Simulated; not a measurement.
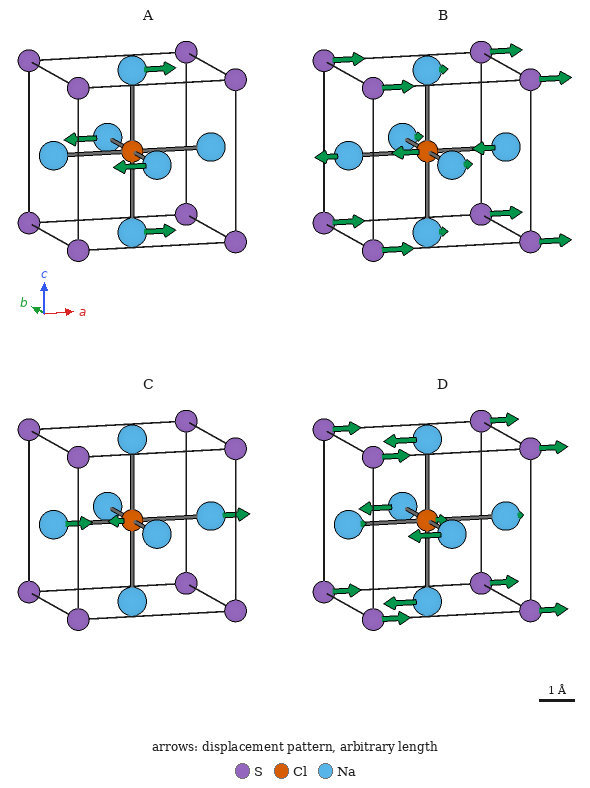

Four optical modes of crystalline Na₃SCl (a generated structure) at a fixed volume at the zone centre, in no order (one member of each degenerate set). The green arrows are the displacements of the atoms (eigenvector over the root of the mass), of arbitrary overall length and sign. The picture is a ball-and-stick view of the cell of the calculation, seen slightly off an axis. Only the shorter bonds are drawn.

Theory: DFT LDA, scalar-relativistic, plane waves, PAW. (plane-wave cutoff 420 eV; k-point mesh 6 × 6 × 6; occupations fixed; no spin polarisation)

Frequencies are those without the non-analytic (LO–TO) term.

Question: Order them from the lowest to the highest frequency (imaginary ones first).

Answer: D (127i cm⁻¹), A (108i cm⁻¹), B (111 cm⁻¹), C (450 cm⁻¹). D, T₁u: All motion is along a; the kinetic energy is shared as Na 61 %, S 33 %, Cl 6 %. A, T₂u: The S and Cl atoms stay at rest; all motion is along a; atoms of one kind move against one another, with no net shift of their sublattice. B, T₁u: All motion is along a; it mainly bends the Na–S, Cl–Na bonds; the kinetic energy is shared as S 44 %, Cl 35 %, Na 21 %. C, T₁u: The S atoms hardly move; all motion is along a; it stretches the shortest Cl–Na bonds (2.38 Å); the kinetic energy is shared as Na 67 %, Cl 33 %.

Cost: the LDA phonon run behind this took 4.2 min of wall time on one thread (processor not recorded). Launch command: `dft run input.yaml --threads 1 --pin off --max-ram 1280MiB --backend cpu --events-out ev --progress --plain --runs-dir out`. The program was a development build.
